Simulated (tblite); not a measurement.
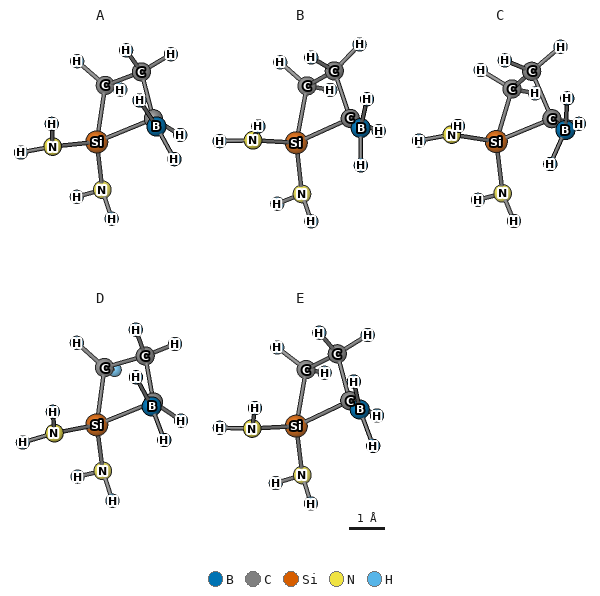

5 geometries from one relaxation of C$_{3}$H$_{11}$BN$_{2}$Si, in shuffled order. The picture is a ball-and-stick view, seen from a free direction.

All numbers below come from GFN2-xTB geometry optimisation, gas phase (tblite). 

### Put them in the order of the run, from the start to the converged end.

C, B, E, A, D. They are steps 0, 12, 26, 48, 97, at +1.576 eV, +0.312 eV, +0.111 eV, +0.022 eV relative to the last. After 97 geometry steps the energy has fallen by 1.576 eV. The largest move after the best rigid fit is that of an H atom, 1.02 Å. Largest moves by element: H 1.02 Å, B 0.50 Å, C 0.50 Å, N 0.47 Å, Si 0.03 Å. Near-neighbour distances that change, for instance: C–C 2.088 → 2.389 Å, C–Si 1.851 → 1.938 Å, C–Si 1.853 → 1.909 Å, C–C 1.494 → 1.544 Å. Among the angles between lasting bonds that change: C–C–C 87.5° → 101.5°, C–Si–C 68.6° → 76.8°, H–N–H 118.8° → 110.6°. Among other motions, torsion angles change about C–C by about 35°, C–Si by about 30°, C–C by about 25°.

The GFN2-xTB geometry optimisation behind this (18 atoms in its input) took 1.2 s of wall time on one thread of Arm Neoverse N1, with a peak memory of 0.18 GiB. The host was shared, so the time is rough.
